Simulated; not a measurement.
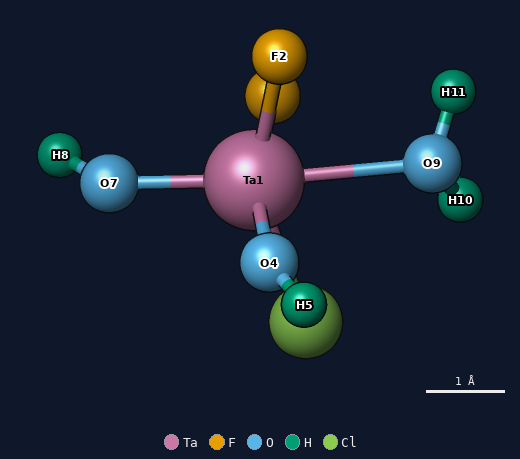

**Figure 1.** The structure as given in the input (ball-and-stick view, seen at a tilt; atoms are numbered from 1 in the order of the input). Sticks mark near contacts. Bond lengths as drawn: Cl–Ta 2.39 Å, F–Ta 1.90 to 1.91 Å, H–O 0.96 to 0.97 Å and O–Ta 1.87 to 2.31 Å.

TaH₄ClO₃F₂: nudged elastic band

TaH₄ClO₃F₂, computed with RKS PBE0-D4/def2-SVP.

One setting was made poor on purpose. It belongs to a series of runs on one base structure; here: band between the two ends. Figures and captions count atoms from 1; the log counts them from 0 in places.

### Input
```yaml
crystal:
  periodic: [false, false, false]
  atoms:
    - { symbol: Ta, position_ang: [-0.037856, -0.129056, -0.249429] }
    - { symbol: F, position_ang: [1.717141, -0.850706, -0.202793] }
    - { symbol: F, position_ang: [0.410358, 0.668456, 1.430765] }
    - { symbol: O, position_ang: [-0.250571, -0.575865, -2.05755] }
    - { symbol: H, position_ang: [-0.226236, -0.460534, -3.007357] }
    - { symbol: Cl, position_ang: [-1.604133, 1.665309, -0.478693] }
    - { symbol: O, position_ang: [-1.078705, -1.486965, 0.506753] }
    - { symbol: H, position_ang: [-1.333536, -1.722686, 1.403909] }
    - { symbol: O, position_ang: [1.309951, 1.614032, -0.947719] }
    - { symbol: H, position_ang: [0.866107, 2.455934, -0.766464] }
    - { symbol: H, position_ang: [2.156181, 1.618081, -0.478723] }
basis:
  gaussian: { orbitals: def2-SVP }
hamiltonian:
  xc: pbe0
  dispersion: d4
neb:
  order_check: false
  images: 7
  f_tol: 0.2
  max_iterations: 60
  final_atoms:
    - { symbol: Ta, position_ang: [-0.34684982, 0.43925444, -0.23605292] }
    - { symbol: F, position_ang: [1.82411691, -0.49803047, -0.12183125] }
    - { symbol: F, position_ang: [0.1257005, 0.74736623, 1.57567767] }
    - { symbol: O, position_ang: [-0.30666579, -0.05319971, -2.05781628] }
    - { symbol: H, position_ang: [-0.10476183, -0.68421646, -2.75058632] }
    - { symbol: Cl, position_ang: [-2.25318768, 1.72108534, -0.28231859] }
    - { symbol: O, position_ang: [-0.86448095, -1.30129379, 0.29884013] }
    - { symbol: H, position_ang: [-0.60141329, -1.79454286, 1.08267157] }
    - { symbol: O, position_ang: [1.18542771, 1.70326545, -0.57922582] }
    - { symbol: H, position_ang: [1.27384658, 2.05539671, -1.47389794] }
    - { symbol: H, position_ang: [1.99696867, 0.46091512, -0.30276125] }
  initial_path:
    images:
      - { positions_ang: [[-0.037856, -0.129056, -0.249429], [1.717141, -0.850706, -0.202793], [0.410358, 0.668456, 1.430765], [-0.250571, -0.575865, -2.05755], [-0.226236, -0.460534, -3.007357], [-1.604133, 1.665309, -0.478693], [-1.078705, -1.486965, 0.506753], [-1.333536, -1.722686, 1.403909], [1.309951, 1.614032, -0.947719], [0.866107, 2.455934, -0.766464], [2.156181, 1.618081, -0.478723]] }
      - { positions_ang: [[-0.02659371, -0.09214621, -0.18383663], [1.85921695, -0.6111874, -0.14653188], [0.30653918, 0.53315814, 1.55803375], [-0.18296116, -0.45569032, -2.04411611], [-0.31577441, -0.55719629, -2.83122754], [-1.53048192, 1.77509977, -0.3872657], [-1.04263494, -1.55670938, 0.40698317], [-1.39627008, -1.73290805, 1.27310755], [1.14963939, 1.69685748, -0.98508687], [1.02124999, 2.27907588, -0.98886592], [2.08677172, 1.51764639, -0.51849481]] }
      - { positions_ang: [[-0.01533142, -0.05523643, -0.11824426], [2.00129289, -0.37166881, -0.09027076], [0.20272035, 0.39786027, 1.68530249], [-0.11535132, -0.33551565, -2.03068222], [-0.40531283, -0.65385859, -2.65509808], [-1.45683084, 1.88489054, -0.2958384], [-1.00656487, -1.62645376, 0.30721333], [-1.45900416, -1.7431301, 1.1423061], [0.98932777, 1.77968296, -1.02245473], [1.17639298, 2.10221776, -1.21126784], [2.01736243, 1.41721178, -0.55826663]] }
      - { positions_ang: [[-0.00406913, -0.01832664, -0.05265189], [2.14336884, -0.13215021, -0.03400964], [0.09890153, 0.26256241, 1.81257124], [-0.04774149, -0.21534097, -2.01724833], [-0.49485124, -0.75052088, -2.47896862], [-1.38317976, 1.99468132, -0.2044111], [-0.97049481, -1.69619814, 0.2074435], [-1.52173824, -1.75335215, 1.01150465], [0.82901616, 1.86250845, -1.0598226], [1.33153598, 1.92535964, -1.43366976], [1.94795315, 1.31677717, -0.59803844]] }
      - { positions_ang: [[0.00719316, 0.01858315, 0.01294048], [2.28544479, 0.10736839, 0.02225148], [-0.0049173, 0.12726454, 1.93983998], [0.01986835, -0.0951663, -2.00381444], [-0.58438965, -0.84718317, -2.30283917], [-1.30952868, 2.10447209, -0.1129838], [-0.93442474, -1.76594252, 0.10767366], [-1.58447232, -1.7635742, 0.8807032], [0.66870455, 1.94533393, -1.09719047], [1.48667897, 1.74850153, -1.65607168], [1.87854386, 1.21634256, -0.63781025]] }
      - { positions_ang: [[-0.08131759, 0.12375097, -0.04930787], [2.17011282, -0.04398133, -0.0137692], [0.02773715, 0.28228996, 1.8487994], [-0.06176518, -0.08467465, -2.0173149], [-0.4644827, -0.80644149, -2.41477596], [-1.54544343, 2.0086254, -0.1553175], [-0.91693879, -1.64978033, 0.15546528], [-1.33870756, -1.77131636, 0.93119529], [0.79788534, 1.88481681, -0.9676993], [1.43347087, 1.82522532, -1.61052825], [1.90815006, 1.0274857, -0.554048]] }
      - { positions_ang: [[-0.16982833, 0.2289188, -0.11155622], [2.05478085, -0.19533104, -0.04978988], [0.0603916, 0.43731539, 1.75775883], [-0.14339872, -0.074183, -2.03081536], [-0.34457574, -0.76569981, -2.52671275], [-1.78135818, 1.91277871, -0.19765119], [-0.89945285, -1.53361815, 0.2032569], [-1.09294281, -1.77905853, 0.98168739], [0.92706613, 1.82429969, -0.83820814], [1.38026277, 1.90194912, -1.56498481], [1.93775627, 0.83862884, -0.47028575]] }
      - { positions_ang: [[-0.25833908, 0.33408662, -0.17380457], [1.93944888, -0.34668075, -0.08581057], [0.09304605, 0.59234081, 1.66671825], [-0.22503225, -0.06369136, -2.04431582], [-0.22466879, -0.72495814, -2.63864953], [-2.01727293, 1.81693203, -0.23998489], [-0.8819669, -1.41745597, 0.25104851], [-0.84717805, -1.7868007, 1.03217948], [1.05624692, 1.76378257, -0.70871698], [1.32705468, 1.97867292, -1.51944138], [1.96736247, 0.64977198, -0.3865235]] }
      - { positions_ang: [[-0.34684982, 0.43925444, -0.23605292], [1.82411691, -0.49803047, -0.12183125], [0.1257005, 0.74736623, 1.57567767], [-0.30666579, -0.05319971, -2.05781628], [-0.10476183, -0.68421646, -2.75058632], [-2.25318768, 1.72108534, -0.28231859], [-0.86448095, -1.30129379, 0.29884013], [-0.60141329, -1.79454286, 1.08267157], [1.18542771, 1.70326545, -0.57922582], [1.27384658, 2.05539671, -1.47389794], [1.99696867, 0.46091512, -0.30276125]] }
```

Run on 4 threads of Arm Neoverse V2, 24 GiB of memory available, shared host.

Run as:
```bash
dft run input.yaml --threads 4 --pin off --max-ram 5120MiB --backend cpu --events-out ev --progress --plain --runs-dir out
```

### Output
```
Engine: dft, aarch64-unknown-linux-gnu
Functional definition: PBE0
  parameter a = 0.25
  parameter kappa = 0.804
  parameter beta = 0.06672455060314922
  exchange = (1 - a)*pbe_x(kappa = kappa, mu = beta*pi^2/3) + a*exact_x
  correlation = pbe_c(beta = beta)
1435 factors; integrals over basis functions are off by at most 3.7e-4 eV
mean field evaluation 1: about -25680.3649 eV, gradient 9.0e1 eV
mean field evaluation 2: about -25608.2518 eV, gradient 2.2e2 eV
mean field evaluation 4: about -25694.0880 eV, gradient 1.2e1 eV
mean field evaluation 8: about -25694.4339 eV, gradient 3.6e-1 eV
mean field evaluation 16: about -25694.4342 eV, gradient 2.3e-4 eV
mean field -25694.43419823 eV, -944.2530404720 hartree, gradient 1.8e-5 eV, S^2 0.000000; 0 other end points of the search recorded, 0 dependent functions left out
the calculation of the forces begins
reference -25694.43425033 eV, -944.2530423866 hartree; 38, 38 occupied and 102, 102 virtual orbitals, 1435 factors
1437 factors; integrals over basis functions are off by at most 1.2e-3 eV
mean field evaluation 32: about -25693.4657 eV, gradient 4.0e-3 eV
mean field -25693.46566774 eV, -944.2174476328 hartree, gradient 5.2e-5 eV, S^2 0.000000; 0 other end points of the search recorded, 0 dependent functions left out
[... from here on the field's lines of each further geometry are left out, up to the last ...]
NEB iter   1: max|band force component| = 2.492e2 eV/Å  barrier→ = 45.4967 eV  barrier← = 44.5260 eV  Δτ_max = 0.2000 Å  (287 SCF iters)
NEB iter   2: max|band force component| = 3.040e1 eV/Å  barrier→ = 5.7714 eV  barrier← = 4.8007 eV  Δτ_max = 0.2000 Å  (263 SCF iters)
NEB iter   3: max|band force component| = 2.164e1 eV/Å  barrier→ = 3.5138 eV  barrier← = 2.5431 eV  Δτ_max = 0.1983 Å  (247 SCF iters)
NEB iter   4: max|band force component| = 8.109e0 eV/Å  barrier→ = 1.3151 eV  barrier← = 0.3443 eV  Δτ_max = 0.2000 Å  (249 SCF iters)
NEB iter   5: max|band force component| = 5.861e0 eV/Å  barrier→ = 1.4333 eV  barrier← = 0.4626 eV  Δτ_max = 0.1977 Å  (248 SCF iters)
NEB iter   6: max|band force component| = 8.984e0 eV/Å  barrier→ = 1.1012 eV  barrier← = 0.1305 eV  Δτ_max = 0.1012 Å  (239 SCF iters)
NEB iter   7: max|band force component| = 4.530e0 eV/Å  barrier→ = 1.0204 eV  barrier← = 0.0497 eV  Δτ_max = 0.1010 Å  (231 SCF iters)
NEB iter   8: max|band force component| = 1.573e0 eV/Å  barrier→ = 0.9978 eV  barrier← = 0.0270 eV  Δτ_max = 0.2000 Å  (235 SCF iters)
NEB iter   9: max|band force component| = 2.524e0 eV/Å  barrier→ = 0.9978 eV  barrier← = 0.0270 eV  Δτ_max = 0.0994 Å  (243 SCF iters)
NEB iter  10: max|band force component| = 9.413e-1 eV/Å  barrier→ = 0.9918 eV  barrier← = 0.0211 eV  Δτ_max = 0.2000 Å  (226 SCF iters)
NEB iter  11: max|band force component| = 7.217e-1 eV/Å  barrier→ = 0.9889 eV  barrier← = 0.0182 eV  Δτ_max = 0.1105 Å  (231 SCF iters)
NEB iter  12: max|band force component| = 2.847e-1 eV/Å  barrier→ = 0.9878 eV  barrier← = 0.0170 eV  CI = image 7  Δτ_max = 0.1982 Å  (232 SCF iters)
NEB iter  13: max|band force component| = 2.933e-1 eV/Å  barrier→ = 0.9927 eV  barrier← = 0.0220 eV  CI = image 7  Δτ_max = 0.0442 Å  (228 SCF iters)
the calculation of the forces begins
reference -25693.84394488 eV, -944.2313490615 hartree; 38, 38 occupied and 102, 102 virtual orbitals, 1435 factors
1436 factors; integrals over basis functions are off by at most 1.7e-3 eV
mean field -25693.44536906 eV, -944.2167016702 hartree, gradient 1.4e-5 eV, S^2 0.000000; 1 other end points of the search recorded, 0 dependent functions left out
the calculation of the forces begins
reference -25693.44542190 eV, -944.2167036122 hartree; 38, 38 occupied and 102, 102 virtual orbitals, 1436 factors
NEB iter  14: max|band force component| = 1.231e-1 eV/Å  barrier→ = 0.9911 eV  barrier← = 0.0204 eV  CI = image 7  Δτ_max = 0.0000 Å  (459 SCF iters)
```

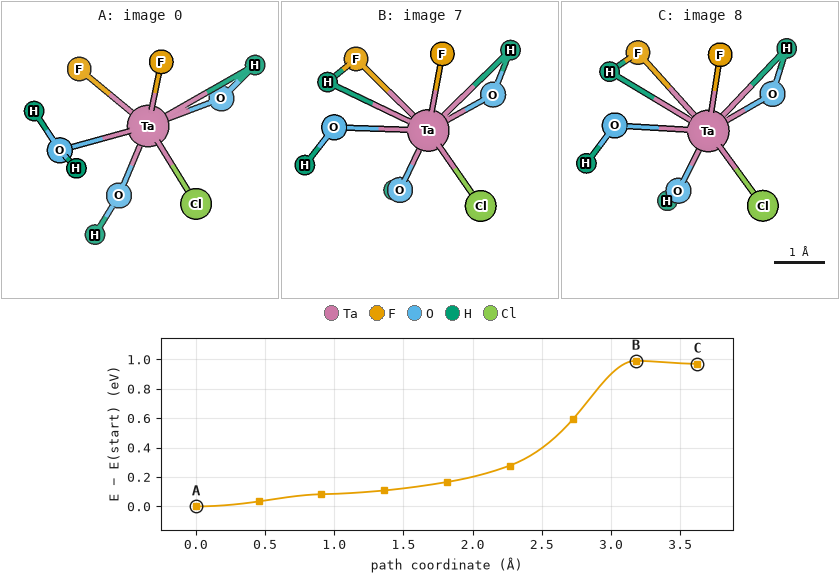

**Figure 2.** Images of the last band (counted from 0; ball-and-stick, seen at a tilt) above the energy along the path; the line is a cubic interpolation that uses the forces. The highest image is number 7, 0.991 eV above the start and 0.020 eV above the end (the climbing image); the end lies 0.971 eV above the start. The path is 3.62 Å long. The band converged in 14 iterations.

```
Total energy: -25693.65804941 eV, -944.2245175287 hartree
Atom 0 at    -0.309427     0.399622    -0.241921 Å, force    -0.132778     0.009733     0.001230 eV/Å
Atom 1 at     1.779227    -0.449772    -0.214838 Å, force     0.034462    -0.062111    -0.040701 eV/Å
Atom 2 at     0.143145     0.628466     1.587909 Å, force    -0.015225     0.002039    -0.022046 eV/Å
Atom 3 at    -0.307499    -0.102362    -2.067572 Å, force     0.058584    -0.084299     0.092509 eV/Å
Atom 4 at    -0.095453    -0.871824    -2.603120 Å, force    -0.021044     0.063146    -0.062729 eV/Å
Atom 5 at    -2.149953     1.778005    -0.282100 Å, force     0.005482    -0.012026     0.001770 eV/Å
Atom 6 at    -0.902460    -1.332930     0.249045 Å, force     0.027066     0.037221     0.030396 eV/Å
Atom 7 at    -0.735118    -1.749661     1.102358 Å, force    -0.010360    -0.016654    -0.011419 eV/Å
Atom 8 at     1.236474     1.707094    -0.570995 Å, force     0.086295     0.025193     0.011408 eV/Å
Atom 9 at     1.334560     2.216028    -1.383133 Å, force    -0.019502    -0.012120    -0.031820 eV/Å
Atom 10 at     1.935204     0.573335    -0.422934 Å, force    -0.012979     0.049878     0.031403 eV/Å
Dipole moment:     0.237759    -0.206841    -0.526668 e Å
this run last wrote the band of iteration 14 to [file]
```

### The last band as extended XYZ (Å, eV, eV/Å)
```
11
Properties=species:S:1:pos:R:3:forces:R:3 image=0 energy=-25694.64914
Ta   -0.0379   -0.1291   -0.2494    0.0188  -0.0007   0.0150
F     1.7171   -0.8507   -0.2028   -0.0105   0.0010  -0.0083
F     0.4104    0.6685    1.4308   -0.0068   0.0035  -0.0043
O    -0.2506   -0.5759   -2.0575    0.0006   0.0040  -0.0122
H    -0.2262   -0.4605   -3.0074    0.0021  -0.0046   0.0075
Cl   -1.6041    1.6653   -0.4787    0.0005  -0.0015   0.0039
O    -1.0787   -1.4870    0.5068   -0.0061  -0.0007   0.0007
H    -1.3335   -1.7227    1.4039    0.0019   0.0005  -0.0015
O     1.3100    1.6140   -0.9477    0.0154   0.0046   0.0071
H     0.8661    2.4559   -0.7665    0.0010  -0.0069  -0.0004
H     2.1562    1.6181   -0.4787   -0.0169   0.0008  -0.0075
11
Properties=species:S:1:pos:R:3:forces:R:3 image=1 energy=-25694.61528
Ta   -0.0325   -0.1027   -0.2179    0.0073   0.0407  -0.0209
F     1.7466   -0.7597   -0.1303    0.0028  -0.0170  -0.0151
F     0.2403    0.5672    1.5508    0.0359   0.0295  -0.0323
O    -0.2206   -0.5604   -2.0246   -0.0308  -0.0303  -0.0323
H    -0.3983   -0.5848   -2.9633    0.0141   0.0076  -0.0145
Cl   -1.5915    1.6882   -0.4740    0.0041  -0.0121  -0.0168
O    -1.0742   -1.5230    0.4332   -0.0032  -0.0046   0.0373
H    -1.2981   -1.7289    1.3469   -0.0045   0.0022   0.0180
O     1.3153    1.6398   -0.8713   -0.0222  -0.0184  -0.0780
H     0.9855    2.5465   -0.8370   -0.0148  -0.0062   0.0784
H     2.2562    1.6137   -0.6598    0.0112   0.0085   0.0761
11
Properties=species:S:1:pos:R:3:forces:R:3 image=2 energy=-25694.56625
Ta   -0.0260   -0.0700   -0.1725    0.0603  -0.0087   0.0113
F     1.7624   -0.7068   -0.0801   -0.0251  -0.0021   0.0147
F     0.1426    0.4951    1.6381   -0.0009   0.0012  -0.0021
O    -0.1483   -0.5051   -1.9985   -0.0474  -0.0116  -0.0085
H    -0.4256   -0.6359   -2.9036    0.0097   0.0054  -0.0183
Cl   -1.5969    1.6979   -0.4646    0.0136  -0.0017  -0.0190
O    -1.0746   -1.5270    0.3966    0.0138   0.0103   0.0092
H    -1.3032   -1.7201    1.3129   -0.0087  -0.0019  -0.0001
O     1.3318    1.7120   -0.6423   -0.0032  -0.0623   0.0248
H     1.0097    2.5119   -1.0726   -0.0082   0.0421   0.0018
H     2.2567    1.5439   -0.8608   -0.0039   0.0293  -0.0138
11
Properties=species:S:1:pos:R:3:forces:R:3 image=3 energy=-25694.54050
Ta   -0.1086   -0.0090   -0.1687   -0.0437  -0.0190  -0.0037
F     1.6756   -0.6883   -0.1373    0.0258  -0.0116   0.0139
F     0.2001    0.4932    1.6412    0.0090  -0.0112  -0.0071
O    -0.2358   -0.4406   -1.9961    0.0388  -0.0319   0.0145
H    -0.1387   -0.7714   -2.8872   -0.0321   0.0153  -0.0223
Cl   -1.6541    1.7728   -0.3780    0.0193  -0.0160  -0.0116
O    -1.1409   -1.4708    0.4152    0.0141   0.0119   0.0197
H    -1.2705   -1.7221    1.3367   -0.0435   0.0085  -0.0001
O     1.3022    1.7326   -0.6455    0.0462   0.0038  -0.0188
H     1.0874    2.4613   -1.2394   -0.0224   0.0113   0.0421
H     2.2120    1.4383   -0.7882   -0.0116   0.0390  -0.0266
11
Properties=species:S:1:pos:R:3:forces:R:3 image=4 energy=-25694.48301
Ta   -0.1811    0.0611   -0.1636    0.0042  -0.1069   0.0073
F     1.6042   -0.6552   -0.1792    0.0074  -0.0231   0.0156
F     0.2334    0.5682    1.6228    0.0158  -0.0219   0.0018
O    -0.3025   -0.3400   -2.0051    0.0390  -0.0550  -0.0074
H    -0.0410   -0.7835   -2.8117   -0.0227   0.0227  -0.0374
Cl   -1.7763    1.7810   -0.3199    0.0288   0.0222  -0.0066
O    -1.1357   -1.4437    0.4359    0.0303   0.0223   0.0474
H    -1.1084   -1.7932    1.3341   -0.1018   0.0023   0.0019
O     1.2849    1.7608   -0.6571    0.0140   0.0121   0.0610
H     1.2049    2.3252   -1.4342   -0.0134   0.0212  -0.0065
H     2.1462    1.3153   -0.6693   -0.0017   0.1041  -0.0771
11
Properties=species:S:1:pos:R:3:forces:R:3 image=5 energy=-25694.37079
Ta   -0.2373    0.1542   -0.1783    0.0101  -0.1111   0.0121
F     1.5487   -0.6181   -0.1858   -0.0434  -0.0501   0.0047
F     0.1900    0.6444    1.6096    0.0231  -0.0164   0.0112
O    -0.3240   -0.2086   -2.0402    0.0261  -0.0804   0.0417
H    -0.0533   -0.8408   -2.7085    0.0162   0.0545  -0.0754
Cl   -1.9050    1.7949   -0.3117    0.1146   0.0089  -0.0028
O    -1.0952   -1.4121    0.3897   -0.0733  -0.0258   0.0704
H    -0.9335   -1.8284    1.2441   -0.1317  -0.0646   0.0367
O     1.3221    1.7688   -0.6178   -0.0597   0.0560  -0.0065
H     1.3539    2.2055   -1.4772   -0.0323   0.0264  -0.0344
H     2.0623    1.1362   -0.5712    0.1500   0.2026  -0.0577
11
Properties=species:S:1:pos:R:3:forces:R:3 image=6 energy=-25694.05629
Ta   -0.2718    0.2710   -0.2144    0.1170  -0.3455   0.2015
F     1.6043   -0.5293   -0.1890   -0.4492  -0.2040   0.0058
F     0.1349    0.6573    1.6011   -0.0356   0.0361   0.0436
O    -0.3079   -0.1398   -2.0618    0.0172  -0.0329  -0.0434
H    -0.0753   -0.8641   -2.6467    0.0360   0.0424  -0.1248
Cl   -2.0511    1.7811   -0.3176    0.2328  -0.0336  -0.0027
O    -0.9915   -1.3734    0.3024   -0.2134  -0.1802   0.1099
H    -0.7920   -1.7818    1.1514   -0.0837  -0.1368   0.0919
O     1.3385    1.7159   -0.5640    0.1818   0.0870   0.0242
H     1.4089    2.1748   -1.4087    0.1679  -0.0738  -0.0672
H     1.9318    0.8843   -0.5001    0.0292   0.8414  -0.2387
11
Properties=species:S:1:pos:R:3:forces:R:3 image=7 energy=-25693.65800
Ta   -0.3094    0.3996   -0.2419   -0.1328   0.0097   0.0012
F     1.7792   -0.4498   -0.2148    0.0345  -0.0621  -0.0407
F     0.1431    0.6285    1.5879   -0.0152   0.0020  -0.0220
O    -0.3075   -0.1024   -2.0676    0.0586  -0.0843   0.0925
H    -0.0955   -0.8718   -2.6031   -0.0210   0.0631  -0.0627
Cl   -2.1500    1.7780   -0.2821    0.0055  -0.0120   0.0018
O    -0.9025   -1.3329    0.2490    0.0271   0.0372   0.0304
H    -0.7351   -1.7497    1.1024   -0.0104  -0.0167  -0.0114
O     1.2365    1.7071   -0.5710    0.0863   0.0252   0.0114
H     1.3346    2.2160   -1.3831   -0.0195  -0.0121  -0.0318
H     1.9352    0.5733   -0.4229   -0.0130   0.0499   0.0314
11
Properties=species:S:1:pos:R:3:forces:R:3 image=8 energy=-25693.67841
Ta   -0.3468    0.4393   -0.2361   -0.0154  -0.0191   0.0244
F     1.8241   -0.4980   -0.1218   -0.0069   0.0000  -0.0159
F     0.1257    0.7474    1.5757   -0.0142   0.0079  -0.0289
O    -0.3067   -0.0532   -2.0578    0.0084  -0.0094   0.0047
H    -0.1048   -0.6842   -2.7506   -0.0079   0.0111   0.0045
Cl   -2.2532    1.7211   -0.2823    0.0030  -0.0090   0.0030
O    -0.8645   -1.3013    0.2988    0.0090   0.0234  -0.0067
H    -0.6014   -1.7945    1.0827    0.0010  -0.0019   0.0049
O     1.1854    1.7033   -0.5792    0.0075  -0.0111  -0.0233
H     1.2738    2.0554   -1.4739    0.0061   0.0018   0.0255
H     1.9970    0.4609   -0.3028    0.0094   0.0062   0.0078
```

### Key numbers

| quantity | value |
| --- | --- |
| outcome | converged |
| highest image above the start | 0.991 eV |
| highest image above the end | 0.020 eV |
| wall time | 4.9 min (CPU time 19 min) |
| peak memory | 0.45 GiB |

A deliberately poor setting: loose force. Whether the highest image is a saddle point, and of what order, was not checked.
